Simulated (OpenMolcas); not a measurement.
**BF$_{2}$: single-point calculation (part 1 of 2)**

The run: single-point calculation of BF$_{2}$, multiplicity 2, SMILES F[B]F. Method and program: CASPT2/ANO-S-VDZ (OpenMolcas 26.06).

The geometry comes from this level: PBE0-D4/def2-TZVP.

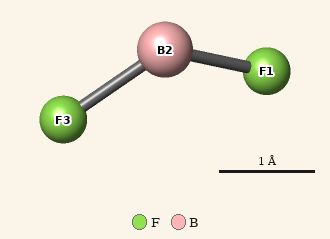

**Figure 1.** The structure (ball-and-stick view, seen at an oblique angle; atoms are numbered from 1 in the order of the input).

Input:
```
>>> EXPORT MOLCAS_PRINT=2

&GATEWAY
  COORD
  3
  angstrom
  F        0.513100      -1.044300       0.160000
  B        0.279000       0.240500       0.181300
  F       -0.802900       0.738900      -0.354600
  BASIS = ANO-S-VDZ
  GROUP = NoSym
  RICD

&SEWARD

&RASSCF
  FILEORB = $CurrDir/step2.RasOrb
  SPIN = 2
  NACTEL = 7 0 0
  INACTIVE = 8
  RAS2 = 7
  ORBLISTING = Nothing

&CASPT2
  IMAGINARY = 0.2
```

Hardware: 1 thread of Arm Neoverse V1, 24 GiB of memory available, shared host.

Launch command:
```bash
export MOLCAS_MEM=1860
pymolcas step3.input > step3.log
```

Output:
```
--- Start Module: gateway ---

                                              &GATEWAY

                       available to each process: 1.9 GB of memory, 1 thread

++    Symmetry information:
      ---------------------

                    Character Table for C1

                             E
                    a        1  x, y, xy, Rz, z, xz, Ry, yz, Rx, I
--

++    Basis set information:
      ----------------------

      Basis set label: F.ANO-S...3S2P.

      Electronic valence basis set:
      ------------------
      Associated Effective Charge   9.000000 au
      Associated Actual Charge      9.000000 au
      Nuclear Model: Point charge

      Shell  nPrim  nBasis  Cartesian Spherical Contaminant
         s      10       3        X
         p       6       2        X

      Basis set label: B.ANO-S...3S2P.

      Electronic valence basis set:
      ------------------
      Associated Effective Charge   5.000000 au
      Associated Actual Charge      5.000000 au
      Nuclear Model: Point charge

      Shell  nPrim  nBasis  Cartesian Spherical Contaminant
         s      10       3        X
         p       6       2        X

      Basis set label: F.ANO-S...3S2P.

      Electronic valence basis set:
      ------------------
      Associated Effective Charge   9.000000 au
      Associated Actual Charge      9.000000 au
      Nuclear Model: Point charge

      Shell  nPrim  nBasis  Cartesian Spherical Contaminant
         s      10       3        X
         p       6       2        X
--

++    Molecular structure info:
      -------------------------

                    ************************************************
                    **** Cartesian Coordinates / bohr, angstrom ****
                    ************************************************

     Center  Label                x              y              z                     x              y              z
        1      F1               0.969618      -1.973441       0.302356              0.513100      -1.044300       0.160000
        2      B2               0.527234       0.454479       0.342607              0.279000       0.240500       0.181300
        3      F3              -1.517261       1.396319      -0.670097             -0.802900       0.738900      -0.354600

                    ***************************************
                    *    InterNuclear Distances / bohr    *
                    ***************************************

               1 F1            2 B2            3 F3
    1 F1       0.000000
    2 B2       2.468222        0.000000
    3 F3       4.299478        2.468317        0.000000

                    *******************************************
                    *    InterNuclear Distances / angstrom    *
                    *******************************************

               1 F1            2 B2            3 F3
    1 F1       0.000000
    2 B2       1.306127        0.000000
    3 F3       2.275186        1.306177        0.000000

                    **************************************
                    *    Valence Bond Angles / degree    *
                    **************************************
                          Atom centers                 Phi
                      1 F1       2 B2       3 F3       121.14
--

            Nuclear Potential Energy             55.30228428 au

--- Stop Module: gateway /rc=_RC_ALL_IS_WELL_ ---

--- Start Module: seward ---

                                              &SEWARD

                       available to each process: 1.9 GB of memory, 1 thread

               SEWARD will generate:
                  Multipole Moment integrals up to order  2
                  Kinetic Energy integrals
                  Nuclear Attraction integrals (point charge)
                  One-Electron Hamiltonian integrals
                  Velocity integrals
                  Orbital angular momentum around ( -0.0939  -0.1216  -0.0656 )
                  Velocity quadrupole around ( -0.0939  -0.1216  -0.0656 )
                  RI decomposed two-electron repulsion integrals stored Cholesky style
                   - acCD auxiliary basis
                   - CD Threshold:   1.00E-04

                   Integrals are discarded if absolute value <: 1.00E-14
                   Integral cutoff threshold is set to       <: 1.00E-16

            Nuclear Potential Energy             55.30228428 au

      Basis set specifications :
      Symmetry species         a
      Basis functions           27

--- Stop Module: seward /rc=_RC_ALL_IS_WELL_ ---

--- Start Module: rasscf ---

                                              &RASSCF

                       available to each process: 1.9 GB of memory, 1 thread

      Header of the ONEINT file:
      --------------------------

      OrdInt status: non-squared

      Cartesian coordinates in angstrom:
      -----------------------------------------------------
      No.  Label        X            Y            Z
      -----------------------------------------------------
       1   F1         0.51310000  -1.04430000   0.16000000
       2   B2         0.27900000   0.24050000   0.18130000
       3   F3        -0.80290000   0.73890000  -0.35460000
      -----------------------------------------------------
      Nuclear repulsion energy =   55.30228428

++    Wave function specifications:
      -----------------------------

      Number of closed shell electrons          16
      Number of electrons in active shells       7
      Max number of holes in RAS1 space          0
      Max nr of electrons in RAS3 space          0
      Number of inactive orbitals                8
      Number of active orbitals                  7
      Number of secondary orbitals              12
      Spin quantum number                      0.5
      State symmetry                             1
--

++    Orbital specifications:
      -----------------------

      Symmetry species                           1
                                                 a
      Frozen orbitals                            0
      Inactive orbitals                          8
      Active orbitals                            7
      RAS1 orbitals                              0
      RAS2 orbitals                              7
      RAS3 orbitals                              0
      Secondary orbitals                        12
      Deleted orbitals                           0
      Number of basis functions                 27
--

++    CI expansion specifications:
      ----------------------------

      Number of CSFs                           784
      Number of determinants                  1225
      Number of root(s) required                 1
      Root chosen for geometry opt.              1
      CI root used                               1

      highest root included in the CI            1
      max. size of the explicit Hamiltonian    200
--

++    Optimization specifications:
      ----------------------------

      RASSCF algorithm: LK RI/DF
      Maximum number of macro iterations       200
      Maximum number of SX iterations          100
      Threshold for RASSCF energy            1.000E-08
      Threshold for max MO rotation          1.000E-01
      Threshold for max BLB element          1.000E-04
      Level shift parameter                  5.000E-01
      Make Quasi-Newton update
--

      The MO-coefficients are taken from the file:
      step2.RasOrb
      Title: RASSCF average (pseudo-natural) orbitals

      Total molecular charge    0.00

      ************************************************************************************************************************
      *                                            Wave function control section                                             *
      ************************************************************************************************************************

                                         RASSCF iterations: Energy and convergence statistics
                                         ----------------------------------------------------

          iter iter root      energy       change     param      element    value   shift minimum  type update hh:mm:ss
 Nr of preliminary CI iterations:   4
        1   1    5    1  -223.62289105    0.00E+00   5.75E-05   11  20 1 -3.03E-05   0.20   0.00    SX    NO    0:00:00
        2   1    4    1  -223.62289105   -2.44E-09   3.01E-05   11  20 1 -1.14E-05   0.20   0.00    SX    NO    0:00:00
        3   1    4    1  -223.62289105   -4.40E-10   1.35E-05   11  20 1 -5.77E-06   0.20   0.00    SX    NO    0:00:00
        4   4    4    1  -223.62289113   -7.81E-08*  3.05E-05    4  12 1  1.06E-05   0.20   0.00    SX    NO    0:00:00
        5   1    4    1  -223.62289113   -5.52E-10   2.28E-05    6  25 1 -9.22E-06   0.20   1.26    QN   YES    0:00:00
      Convergence after  5 iterations
        6   1    4    1  -223.62289113   -8.01E-11   2.28E-05    7  24 1  4.77E-06   0.20   1.26    QN   YES    0:00:00

      ************************************************************************************************************************
                                                      Wave function printout:
                       occupation of active orbitals, and spin coupling of open shells (u,d: Spin up or down)
      ************************************************************************************************************************

      Note: transformation to natural orbitals
      has been made, which may change the order of the CSFs.

      printout of CI-coefficients larger than  0.05 for root  1
      energy=    -223.622891
      conf/sym  1111111     Coeff  Weight
             1  222u000  -0.98539 0.97100
            80  220u200  -0.07626 0.00582
            91  2uduud0  -0.05348 0.00286
           110  202u020  -0.06143 0.00377
           133  022u002  -0.06310 0.00398
           393  2uuudd0   0.05378 0.00289

      Natural orbitals and occupation numbers for root  1
      sym 1:   1.986541   1.979008   1.977365   1.000641   0.022551   0.020558   0.013336

      ************************************************************************************************************************
      *                                                    Final results                                                     *
      ************************************************************************************************************************
```

Cost: the OpenMolcas run behind this (3 atoms in its input) needed 2.5 s (wall time) on one thread of Arm Neoverse V1. The machine was shared, so the time is rough.
